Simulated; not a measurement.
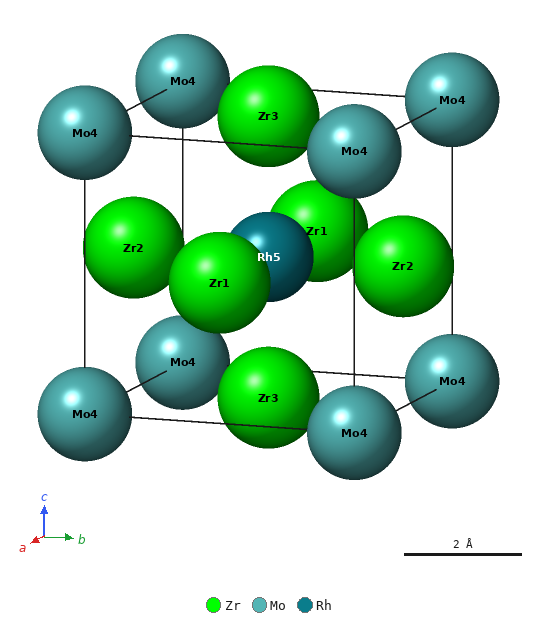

Fig. 1: The structure (spheres-only view of the cell of the calculation, seen slightly off an axis; atoms are numbered from 1 in the order of the input). An atom can appear more than once, as a periodic image.

**Run report: Zr3MoRh, single-point calculation**

System: Zr3MoRh (5 atoms in the cell).
Method: DFT PBE, scalar-relativistic, plane waves, PAW, no spin polarisation.

The structure was made by swapping elements on the sites of another compound; it need not be a known phase. It belongs to a series of runs on one base structure; here: cubic perovskite type (Pm-3m, No. 221); cell x1. Figures and captions count atoms from 1; the log counts them from 0 in places.

Input
```yaml
crystal:
  lattice:
    - [4.9231100333, 0.0, 0.0]
    - [0.0, 4.9231100333, 0.0]
    - [0.0, 0.0, 4.9231100333]
  atoms:
    - { symbol: Zr, position: [0.0, 0.5, 0.5] }
    - { symbol: Zr, position: [0.5, 0.0, 0.5] }
    - { symbol: Zr, position: [0.5, 0.5, 1.0] }
    - { symbol: Mo, position: [1.0, 0.0, 0.0] }
    - { symbol: Rh, position: [0.5, 0.5, 0.5] }
basis:
  ecutwfc: 420
kpoints:
  mp_grid: { grid: [6, 6, 6] }
hamiltonian:
  xc: pbe
scf:
  occupations: { method: gaussian, width: 0.1 }
output:
  forces: true
  stress: true
  eigenvalues: true
```

Hardware: 1 thread of Arm Neoverse N1, 24 GiB of memory available, shared host.

Launched with:
```bash
dft run input.yaml --threads 1 --pin off --max-ram 2560MiB --backend cpu --events-out ev --progress --plain --runs-dir out
```

Output
```
Engine: dft, aarch64-unknown-linux-gnu
Pseudopotentials: kind: paw
Pseudopotential: Zr, paw, valence charge 12, recommended cutoff 420 eV (normal), Zr.paw
Pseudopotential: Mo, paw, valence charge 14, recommended cutoff 420 eV (normal), Mo.paw
Pseudopotential: Rh, paw, valence charge 17, recommended cutoff 420 eV (normal), Rh.paw
Functional definition: PBE
  parameter kappa = 0.804
  parameter beta = 0.06672455060314922
  exchange = pbe_x(kappa = kappa, mu = beta*pi^2/3)
  correlation = pbe_c(beta = beta)
Crystal: 5 atoms, lattice volume = 119.321 Å³
Basis set: ecut = 420 eV, 2325 PW (Γ), exchange–correlation on 72×72×72 points (8 copies of the dense FFT grid, shifted against one another)
Bands: 41, of which v1, the nominal top of the filled ones, is band 34 counted from 1 (33 counted from 0)
Symmetry: 48 space group operations
Space group: Pm-3m (ITA 221), of the structure as read, at distance tolerance 4.9e-5 Å
k-points: 20 of 216
Non-local potential: Zr, projectors of the file, l = 0: 3, l = 1: 2, l = 2: 2, l = 3: 2
Non-local potential: Mo, projectors of the file, l = 0: 3, l = 1: 2, l = 2: 2, l = 3: 1
Non-local potential: Rh, projectors of the file, l = 0: 3, l = 1: 2, l = 2: 2, l = 3: 1
PAW form: soft (Blöchl's): semilocal exchange-correlation on the pseudo side does not see the compensation charge
PAW one-centre angular grid: Zr, 590 points (default); XC on 64 Gauss nodes
PAW one-centre angular grid: Mo, 590 points (default); XC on 64 Gauss nodes
PAW one-centre angular grid: Rh, 590 points (default); XC on 64 Gauss nodes
Initial density: superposition of atomic densities (neutral atoms: chi_scale 0, normalization atom), corrected by the library's trained network
Initial wavefunctions: pseudopotential atomic-orbital guess
Functional: x = pbe(κ = 0.804, μ = 0.2195149727645171), c = pbe(β = 0.06672455060314922)
SCF iter   1: F=—  HF=-23906.963710 eV  |F-HF|=—  |Δ(HF+E_count)|=         —  Δρ=1.17e-2  dr2=5.68e-1  ethr=1.77e-3  ⟨swp⟩=4.2  Hψ=2671  notcnv=0
preconditioner: auto → Kerker (q_TF=auto, 2.478 Å⁻¹)  [metal: Δε(μ)=0.009 eV  Ē_g=3.687 eV  σ=0.100 eV  W_gap=0.05  n_scr=26 (ndim 8)  ℏωp=17.7 eV  f_vac=0.000  D(μ)=10.90/eV (n_scr^D=146)]
SCF iter   2: F=—  HF=-23906.931758 eV  |F-HF|=—  |Δ(HF+E_count)|=   3.20e-2  Δρ=5.68e-3  dr2=1.30e-1  ethr=8.48e-4  ⟨swp⟩=1.0  Hψ=980  notcnv=0  defer=1
SCF iter   3: F=—  HF=-23906.918952 eV  |F-HF|=—  |Δ(HF+E_count)|=   1.28e-2  Δρ=1.12e-3  dr2=2.59e-3  ethr=1.94e-4  ⟨swp⟩=1.4  Hψ=811  notcnv=0  defer=1
SCF iter   4: F=—  HF=-23906.918826 eV  |F-HF|=—  |Δ(HF+E_count)|=   1.25e-4  Δρ=3.58e-4  dr2=1.57e-4  ethr=3.87e-6  ⟨swp⟩=2.0  Hψ=1036  notcnv=0  defer=1
SCF iter   5: F=—  HF=-23906.918809 eV  |F-HF|=—  |Δ(HF+E_count)|=   1.74e-5  Δρ=8.71e-5  dr2=8.09e-6  ethr=2.34e-7  ⟨swp⟩=2.1  Hψ=1221  notcnv=0  defer=1
SCF iter   6: F=—  HF=-23906.918820 eV  |F-HF|=—  |Δ(HF+E_count)|=   1.16e-5  Δρ=2.79e-5  dr2=2.38e-6  ethr=1.21e-8  ⟨swp⟩=2.0  Hψ=962  notcnv=0  defer=1
SCF iter   7: F=-23906.918820 eV  HF=-23906.918820 eV  |F-HF|=1.41e-8  |Δ(HF+E_count)|=   4.26e-8  Δρ=4.89e-6  dr2=3.50e-8  ethr=1.49e-10  ⟨swp⟩=5.9  Hψ=3310  notcnv=0
SCF 1 converged in 7 iterations: F = -23906.918820 eV  dr2 = 3.50e-8
  greatest PAW one-centre occupation: 1.000 electrons in one spin orbital (limit 2), on the Rh atom at site 4 (counted from 0), in its partial waves of l = 0
SCF converged after 7 iterations
Free energy (F): -23906.918820 eV
Harris-Foulkes:  -23906.918820 eV  (|F-HF|=1.41e-8)
Internal energy: -23906.865446 eV  (E = F + TS)
E sigma→0 (E₀):  -23906.892133 eV
Entropy (-TS):   -0.053375 eV (-10.675 meV/atom)
Fermi energy:    13.001950 eV
--- Per-component energies (eV) ---
  E_band       = -754.727746
  E_kinetic    = 2007.735835
  E_local      = -6207.488979  (includes V_loc(G=0)·N_el)
  E_nonlocal   = 742.321758
  E_hartree    = 2217.407589
  E_xc         = -885.386796
  E_vxc        = -1073.583363  (∫ρ·V_xc dr)
  E_paw        = -15651.689279  (= ΣΔE_a)
  E_vpaw       = -658.532731  (= ΣTr[D̂ρ^β])
  E_aug_tail   = 0.000993  (compensation charges beyond the density's cutoff)
  E_ewald      = -6129.766567
  E_smearing   = -0.053375  (= −TS)
  E_closure    = -0.000000  (closes the sum)
  Σ components = -23906.918820   (vs F -23906.918820, Δ=0.00e0)
--- Forces (eV/Å), atoms counted from 1 ---
  atom   1  Zr     0.00000000    -0.00000000    -0.00000000
  atom   2  Zr     0.00000000    -0.00000000     0.00000000
  atom   3  Zr     0.00000000    -0.00000000     0.00000000
  atom   4  Mo     0.00000000    -0.00000000     0.00000000
  atom   5  Rh     0.00000000     0.00000000     0.00000000
  max |Σ_I F_I| component: 2.12e-28 eV/Å
--- Stress (GPa, compression-positive) ---
        0.128753       0.000000       0.000000
       -0.000000       0.128753       0.000000
       -0.000000       0.000000       0.128753
  P = ⅓ Tr σ = 0.1288 GPa (1.288 kbar)
--- Band table (eV; the first three rows and the last of 20) ---
  k-point 0: bands = ["-66.3567", "-47.6710", "-36.2052", "-36.1611", "-36.1611", "-34.3777", "-34.3777", "-34.3777", "-21.6983", "-21.6983", "-21.6983", "-14.3578", "-14.3578", "-14.3578", "-14.1309", "-14.1309", "-14.1309", "-14.0785", "-14.0785", "-14.0785", "7.3072", "7.8978", "7.8978", "7.8978", "7.9519", "7.9519", "9.9814", "10.8374", "10.8374", "12.2618", "12.2618", "12.2618", "14.4929", "14.4929", "14.4929", "14.8968", "14.8968", "15.4674", "15.4674", "15.4674", "16.1492"]
  k-point 1: bands = ["-66.3567", "-47.6710", "-36.2113", "-36.1751", "-36.1611", "-34.3776", "-34.3776", "-34.3507", "-21.6983", "-21.6982", "-21.6982", "-14.3692", "-14.3492", "-14.3492", "-14.1351", "-14.1351", "-14.1320", "-14.1081", "-14.0850", "-14.0850", "7.5114", "7.9188", "7.9583", "8.0373", "8.0373", "8.2041", "10.1269", "10.8993", "10.9950", "12.2190", "12.3079", "12.3079", "13.9625", "13.9625", "13.9660", "14.7231", "14.9022", "15.2687", "15.2687", "15.4098", "16.0676"]
  k-point 2: bands = ["-66.3567", "-47.6710", "-36.2367", "-36.1883", "-36.1610", "-34.3776", "-34.3776", "-34.2983", "-21.6985", "-21.6981", "-21.6981", "-14.3988", "-14.3293", "-14.3293", "-14.1597", "-14.1485", "-14.1485", "-14.1341", "-14.0955", "-14.0955", "7.8435", "7.9619", "7.9707", "8.3618", "8.3618", "8.9435", "10.4178", "11.1153", "11.3754", "12.1302", "12.2547", "12.2547", "13.2354", "13.4663", "13.4663", "14.2126", "14.5546", "14.5546", "14.9153", "15.3039", "15.5304"]
  k-point 19: bands = ["-66.3565", "-47.6710", "-36.2529", "-36.2529", "-36.2529", "-34.2727", "-34.2727", "-34.2727", "-21.6993", "-21.6993", "-21.6993", "-14.6243", "-14.3108", "-14.3108", "-14.2882", "-14.2882", "-14.2882", "-14.0323", "-14.0323", "-14.0323", "9.2890", "9.2890", "9.2890", "10.0924", "10.0924", "10.1623", "10.1623", "10.1623", "10.4631", "12.5792", "12.9390", "12.9390", "12.9390", "12.9891", "12.9891", "13.4578", "13.4578", "13.4578", "13.9138", "13.9138", "13.9138"]
```

Key numbers

```json
{"quantity": "outcome", "value": "converged"}
{"quantity": "space group (tolerance 0.01 Å)", "value": "Pm-3m (221)"}
{"quantity": "electrons treated", "value": "67"}
{"quantity": "free energy", "value": "−23906.9188 eV"}
{"quantity": "Fermi energy", "value": "13.002 eV"}
{"quantity": "gap on the k-point mesh", "value": "none (metallic)"}
{"quantity": "pressure", "value": "0.13 GPa"}
{"quantity": "largest force (length of the vector)", "value": "under 0.001 eV/Å"}
{"quantity": "wall time", "value": "9.2 s"}
{"quantity": "peak memory", "value": "0.42 GiB"}
```
